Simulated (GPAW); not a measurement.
## SiNH3ClO: property calculation (part 1 of 2)

The run: property calculation of SiNH3ClO, multiplicity 2, SMILES N[Si](O)Cl. Method and program: revPBE/dzp, UKS, scalar-relativistic datasets (GPAW 26.7.0).

The geometry comes from this level: PBE0-D4/def2-TZVP.

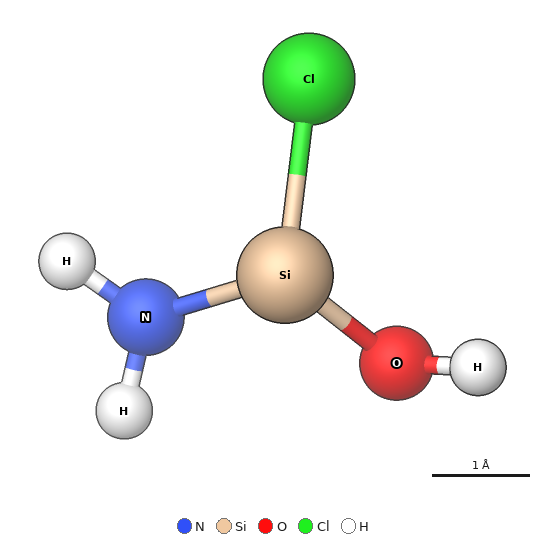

Figure 1. The input geometry (ball-and-stick view, seen on its broad side).

Input file (run.py):
```python
import numpy as np
from ase import Atoms
from ase.units import Debye
from gpaw import GPAW

system = Atoms('NSiOClHHH',
    positions=[[ -0.447500,   1.069800,   0.302600],
               [  0.431300,  -0.174700,  -0.456100],
               [  0.600600,  -1.333300,   0.697400],
               [ -0.699600,  -0.791500,  -2.082600],
               [ -0.895900,   1.786700,  -0.243500],
               [ -0.176100,   1.392700,   1.217800],
               [  1.248400,  -2.017700,   0.518600]])
system.center(vacuum=4.5)
system.set_initial_magnetic_moments([0.25, 0.25, 0.25, 0.25, 0.0, 0.0, 0.0])

calc = GPAW(mode='lcao',
            basis='dzp',
            h=0.22,
            occupations={'name': 'fermi-dirac', 'width': 0.01, 'fixmagmom': True},
            xc='revPBE',
            maxiter=100,
            symmetry='off',
            txt='-')
system.calc = calc

energy = system.get_potential_energy()
print(f'Energy = {energy:.5f} eV')
forces = system.get_forces()
print('Forces (eV/Ang)')
for symbol, f in zip(system.symbols, forces):
    print(f'{symbol:2} {f[0]:9.4f} {f[1]:9.4f} {f[2]:9.4f}')
dipole = system.get_dipole_moment() / Debye
print(f'Dipole = {np.linalg.norm(dipole):.3f} D')
print('Moments:', system.get_magnetic_moments().round(3))
```

Machine: 1 thread of Arm Neoverse V1, 24 GiB of memory available, shared host.

Launch command:
```bash
python3 -u run.py | tee run.out
```

Output:
```
__  _  _
 | _ |_)|_||  |
 |__||  | ||/\| - 26.7.0

units:  Angstrom and eV
cores:  1
OpenMP: False

Versions:
  Python: 3.12.14
  ASE:    3.29.0
  Numpy:  2.5.5
  Scipy:  1.18.1
  Libxc:  7.0.0

        _gpaw.cpython-312-aarch64-linux-gnu.so

Input parameters:
  mode=LCAO(),
  basis={'default': 'dzp'},
  h=0.22,
  maxiter=100,
  occupations=Occupations(name='fermi-dirac', width=0.01, fixmagmom=True),
  symmetry=Symmetry(point_group=False, time_reversal=False),
  xc=XC(name='revPBE')
         .--------------------------.
        /|                          |
       / |                          |
      /  |                          |
     /   |                          |
    /    |                          |
   /     |                          |
  /      |                          |
 *       |                          |
 |       |         H                |
 |       |       HN                 |
 |       |         O                |
 |       |         SH               |
 |       |                          |
 |       |      Cl                  |
 |       .--------------------------.
 |      /                          /
 |     /                          /
 |    /                          /
 |   /                          /
 |  /                          /
 | /                          /
 |/                          /
 *--------------------------*

Atoms  # Å, Bohr magnetons
|   | symbol |        x |        y |        z |    initial magnetic moments |
|---|--------|----------|----------|----------|-----------------------------|
| 0 |      N | 4.948400 | 7.587500 | 6.885200 | ( 0.0000,  0.0000,  0.2500) |
| 1 |     Si | 5.827200 | 6.343000 | 6.126500 | ( 0.0000,  0.0000,  0.2500) |
| 2 |      O | 5.996500 | 5.184400 | 7.280000 | ( 0.0000,  0.0000,  0.2500) |
| 3 |     Cl | 4.696300 | 5.726200 | 4.500000 | ( 0.0000,  0.0000,  0.2500) |
| 4 |      H | 4.500000 | 8.304400 | 6.339100 | ( 0.0000,  0.0000,  0.0000) |
| 5 |      H | 5.219800 | 7.910400 | 7.800400 | ( 0.0000,  0.0000,  0.0000) |
| 6 |      H | 6.644300 | 4.500000 | 7.101200 | ( 0.0000,  0.0000,  0.0000) |

Unit cell  # Å
| periodic |         x |         y |         z |   lengths |    angles |
|----------|-----------|-----------|-----------|-----------|-----------|
|       no | 11.144300 |  0.000000 |  0.000000 | 11.144300 | 90.000000 |
|       no |  0.000000 | 12.804400 |  0.000000 | 12.804400 | 90.000000 |
|       no |  0.000000 |  0.000000 | 12.300400 | 12.300400 | 90.000000 |

Number of symmetries: 1
Symmetry operations  # r_c * U_cc + t_c -> r_c
|   | kind |            matrix            |
|---|------|------------------------------|
| 0 |  E   |  1, 0, 0,  0, 1, 0,  0, 0, 1 |

BZ-sampling:
  Number of BZ points: 1
  Number of IBZ points: 1

  Monkhorst-Pack size: [1, 1, 1]
  Monkhorst-Pack shift: [0, 0, 0]

K-points  # in reciprocal-cell coordinates
|   |                                coordinates |     weight |
|---|--------------------------------------------|------------|
| 0 | (  0.00000000,   0.00000000,   0.00000000) | 1.00000000 |

basis functions: 67
Spin-components: 2 (collinear spins)
Bands:           19
Projectors:      29
Spin-degeneracy: 1
Datatype:        <class 'float'>

  Storage: CPU
  Wave functions: 20_368 bytes (20_368 per core)

Parallelization:
  kpt:    1
  domain: 1
  band:   1

Density:
  Valence electrons: 25.0
  Components: 2
  Grid points: [52 60 56]
  Charge: 0.0  # |e|

Potential:
  Grid points: [52 60 56]

species:
  N:
    name:    Nitrogen
    Z:       7.0
    valence: 5
    core:    2
    charge:  0.0  # [|e|]
    file:    N.revPBE.gz
    compensation charges:
      type: gauss
      rc: 0.18  # [Å]
      lmax: 2
    cutoffs:
      filter: 1.11  # [Å]
      core: 0.96  # [Å]
    projectors
    | kind |    occ | energy [eV] | rcut [Å] |
    |------|--------|-------------|----------|
    |   2s |  2.000 |     -18.619 |    0.603 |
    |   2p |  3.000 |      -7.035 |    0.529 |
    |    s |        |       8.592 |    0.603 |
    |    p |        |      20.177 |    0.529 |
    |    d |        |       0.000 |    0.577 |

    LCAO basis set for N:
      Name: dzp
      File: N.dzp.basis.gz
      Number of radial functions: 5
      Number of spherical harmonics: 13
        l=0, rc=4.8594 Bohr: 2s-sz confined orbital
        l=1, rc=6.0625 Bohr: 2p-sz confined orbital
        l=0, rc=2.6094 Bohr: 2s-dz split-valence wave
        l=1, rc=3.2656 Bohr: 2p-dz split-valence wave
        l=2, rc=6.0625 Bohr: d-type Gaussian polarization
      Number of RI-basis functions 0

  Si:
    name:    Silicon
    Z:       14.0
    valence: 4
    core:    10
    charge:  0.0  # [|e|]
    file:    Si.revPBE.gz
    compensation charges:
      type: gauss
      rc: 0.33  # [Å]
      lmax: 2
    cutoffs:
      filter: 1.86  # [Å]
      core: 2.06  # [Å]
    projectors
    | kind |    occ | energy [eV] | rcut [Å] |
    |------|--------|-------------|----------|
    |   3s |  2.000 |     -10.782 |    1.058 |
    |   3p |  2.000 |      -4.060 |    1.058 |
    |    s |        |      16.430 |    1.058 |
    |    p |        |      23.151 |    1.058 |
    |    d |        |       0.000 |    1.058 |

    LCAO basis set for Si:
      Name: dzp
      File: Si.dzp.basis.gz
      Number of radial functions: 5
      Number of spherical harmonics: 13
        l=0, rc=6.8594 Bohr: 3s-sz confined orbital
        l=1, rc=9.0625 Bohr: 3p-sz confined orbital
        l=0, rc=3.8906 Bohr: 3s-dz split-valence wave
        l=1, rc=5.2344 Bohr: 3p-dz split-valence wave
        l=2, rc=9.0625 Bohr: d-type Gaussian polarization
      Number of RI-basis functions 0

  O:
    name:    Oxygen
    Z:       8.0
    valence: 6
    core:    2
    charge:  0.0  # [|e|]
    file:    O.revPBE.gz
    compensation charges:
      type: gauss
      rc: 0.21  # [Å]
      lmax: 2
    cutoffs:
      filter: 1.17  # [Å]
      core: 0.83  # [Å]
    projectors
    | kind |    occ | energy [eV] | rcut [Å] |
    |------|--------|-------------|----------|
    |   2s |  2.000 |     -23.998 |    0.688 |
    |   2p |  4.000 |      -8.969 |    0.598 |
    |    s |        |       3.214 |    0.688 |
    |    p |        |      18.243 |    0.598 |
    |    d |        |       0.000 |    0.619 |

    LCAO basis set for O:
      Name: dzp
      File: O.dzp.basis.gz
      Number of radial functions: 5
      Number of spherical harmonics: 13
        l=0, rc=4.3438 Bohr: 2s-sz confined orbital
        l=1, rc=5.3906 Bohr: 2p-sz confined orbital
        l=0, rc=2.2969 Bohr: 2s-dz split-valence wave
        l=1, rc=2.8906 Bohr: 2p-dz split-valence wave
        l=2, rc=5.3906 Bohr: d-type Gaussian polarization
      Number of RI-basis functions 0

  Cl:
    name:    Chlorine
    Z:       17.0
    valence: 7
    core:    10
    charge:  0.0  # [|e|]
    file:    Cl.revPBE.gz
    compensation charges:
      type: gauss
      rc: 0.25  # [Å]
      lmax: 2
    cutoffs:
      filter: 1.40  # [Å]
      core: 1.49  # [Å]
    projectors
    | kind |    occ | energy [eV] | rcut [Å] |
    |------|--------|-------------|----------|
    |   3s |  2.000 |     -20.668 |    0.794 |
    |   3p |  5.000 |      -8.559 |    0.794 |
    |    s |        |       6.544 |    0.794 |
    |    p |        |      18.652 |    0.794 |
    |    d |        |       0.000 |    0.794 |

    LCAO basis set for Cl:
      Name: dzp
      File: Cl.dzp.basis.gz
      Number of radial functions: 5
      Number of spherical harmonics: 13
        l=0, rc=5.1719 Bohr: 3s-sz confined orbital
        l=1, rc=6.2656 Bohr: 3p-sz confined orbital
        l=0, rc=2.8281 Bohr: 3s-dz split-valence wave
        l=1, rc=3.5156 Bohr: 3p-dz split-valence wave
        l=2, rc=6.2656 Bohr: d-type Gaussian polarization
      Number of RI-basis functions 0

  H:
    name:    Hydrogen
    Z:       1.0
    valence: 1
    core:    0
    charge:  0.0  # [|e|]
    file:    H.revPBE.gz
    compensation charges:
      type: gauss
      rc: 0.15  # [Å]
      lmax: 2
    cutoffs:
      filter: 0.85  # [Å]
      core: 0.53  # [Å]
    projectors
    | kind |    occ | energy [eV] | rcut [Å] |
    |------|--------|-------------|----------|
    |   1s |  1.000 |      -6.547 |    0.476 |
    |    s |        |      20.664 |    0.476 |
    |    p |        |       0.000 |    0.476 |

    LCAO basis set for H:
      Name: dzp
      File: H.dzp.basis.gz
      Number of radial functions: 3
      Number of spherical harmonics: 5
        l=0, rc=6.4219 Bohr: 1s-sz confined orbital
        l=0, rc=3.6094 Bohr: 1s-dz split-valence wave
        l=1, rc=6.4219 Bohr: p-type Gaussian polarization
      Number of RI-basis functions 0

Reference energy: -24010.281413  # eV

eigensolver:
  <gpaw.new.lcao.eigensolver.LCAOEigensolver object at 0xff774db7efc0>
density mixing:
  MSR1-Mixer
  Pratt-step length: 0.05
  Maximum mixing coefficient: 0.75
  Old densities: 10
  SVD Regularization: 0.005
  Good broyden scale: 1.0
  Trust region scale: 1.0
  Backstep threshold: 4.0
  History deletion threshold: 6.0
  Fourier metric: weight=20.0, sigma=0.015

occupation numbers:
  Fixed magnetic moment: 1.000
  Fermi-Dirac:
    width: 0.0100  # eV

FastPoissonSolver using
    Stencil: 6*3+1=19 point O(h^6) finite-difference Laplacian
    FFT axes: []
    FST axes: [np.int64(0), np.int64(2), np.int64(1)]

xc functional:
  name: revPBE with 2 nearest neighbor stencil
interpolation: tri-quintic # 5. degree polynomial

         .--------------------------.
        /|                          |
       / |                          |
      /  |                          |
     /   |                          |
    /    |                          |
   /     |                          |
  /      |                          |
 *       |                          |
 |       |         H                |
 |       |       HN                 |
 |       |         O                |
 |       |         SH               |
 |       |                          |
 |       |      Cl                  |
 |       .--------------------------.
 |      /                          /
 |     /                          /
 |    /                          /
 |   /                          /
 |  /                          /
 | /                          /
 |/                          /
 *--------------------------*
```

Time and hardware: the GPAW run behind this (7 atoms in its input) took 14 s of wall time on one thread of Arm Neoverse V1. The machine was shared, so the time is rough.
